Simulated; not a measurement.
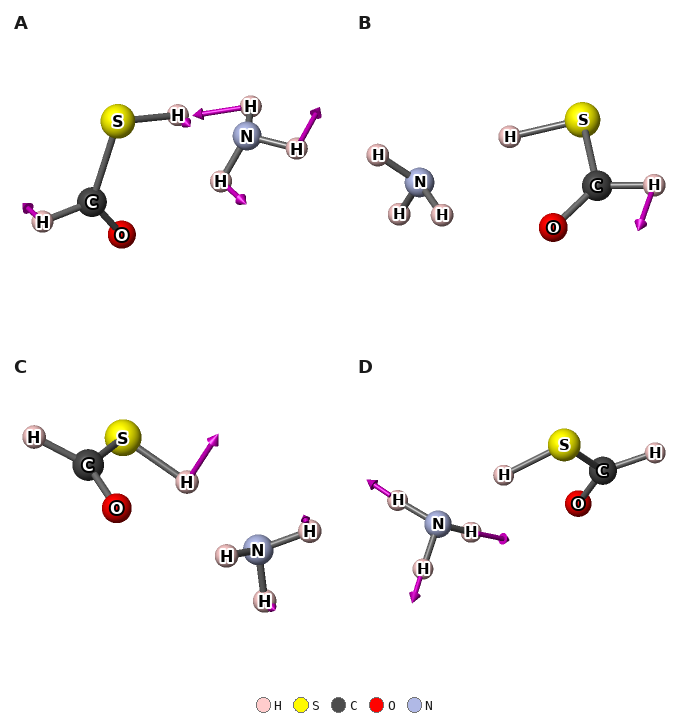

4 normal modes of one molecule or complex, as arrows. Harmonic vibrations computed with RKS PBE0-D4/def2-TZVP at a stationary point of the same level.

Match the panels to the wavenumbers 129 cm⁻¹, 757 cm⁻¹, 1392 cm⁻¹, 3477 cm⁻¹.

A: 129 cm⁻¹
B: 1392 cm⁻¹, angle bending
C: 757 cm⁻¹
D: 3477 cm⁻¹, in-phase stretching of 3 N–H bonds

The PBE0-D4/def2-TZVP vibrational analysis behind this (9 atoms in its input) took 80 s on 4 threads (processor not recorded). The program was a development build.
